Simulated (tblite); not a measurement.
**Relaxed scan of C5H8O2Si**

- system: C5H8O2Si
- method: GFN2-xTB relaxed scan under a harmonic restraint, gas phase (tblite 0.8.0)

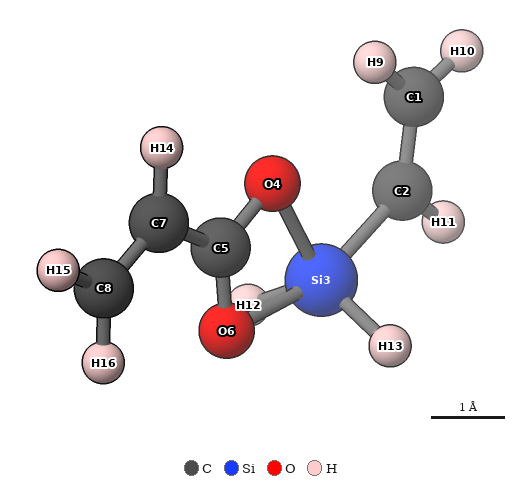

Fig. 1: The input geometry (ball-and-stick view, seen at a tilt; atoms are numbered from 1 in the order of the input). Bond lengths as drawn: C–C 1.32 to 1.46 Å, C–H 1.08 Å, C–O 1.25 to 1.26 Å, C–Si 1.90 Å, H–Si 1.46 Å and O–Si 1.95 to 1.98 Å.

### Input
```
{"job": {"xc": "GFN2-xTB", "basis": "xTB", "coordinate": [["d", [2, 3], 1], ["d", [2, 5], -1]], "kind": "drive"}, "charge": 0, "multiplicity": 1}
C     -3.045236     0.565538     0.757714
C     -2.642225    -0.592341     0.257954
Si    -0.870024    -1.131039    -0.151505
O     -0.081589     0.557263     0.420957
C      1.068377     0.126985     0.119789
O      1.102445    -1.034016    -0.337238
C      2.252365     0.965665     0.308942
C      3.470791     0.541757     0.000856
H     -2.336988     1.344636     0.984350
H     -4.081441     0.791567     0.962485
H     -3.394211    -1.345020     0.046656
H     -0.606167    -2.194590     0.813282
H     -0.877793    -1.247987    -1.606875
H      2.056125     1.946778     0.717628
H      4.343487     1.157130     0.140848
H      3.620111    -0.446625    -0.402872
```

The first line tells a small driver script what to run in tblite; the rest is the geometry in Å.

Run as:
```bash
OMP_NUM_THREADS=1 python <driver script> task.json out
```

### Log
```
point  coordinate     E/eV
  0      0.095     -669.59823
  1      0.270     -669.54450
  2      0.445     -669.56520
  3      0.614     -669.64582
  4      0.774     -669.75363
  5      0.910     -670.03713
  6      1.059     -670.16292
  7      1.206     -670.18593
```

### Summary

| quantity | value |
| --- | --- |
| outcome | converged |
| hardware | 1 CPU thread, shared host |
| wall time | 3.2 s |
| peak memory | 0.18 GiB |

Hardware used: one thread of Arm Neoverse N1. The machine was shared with other jobs.
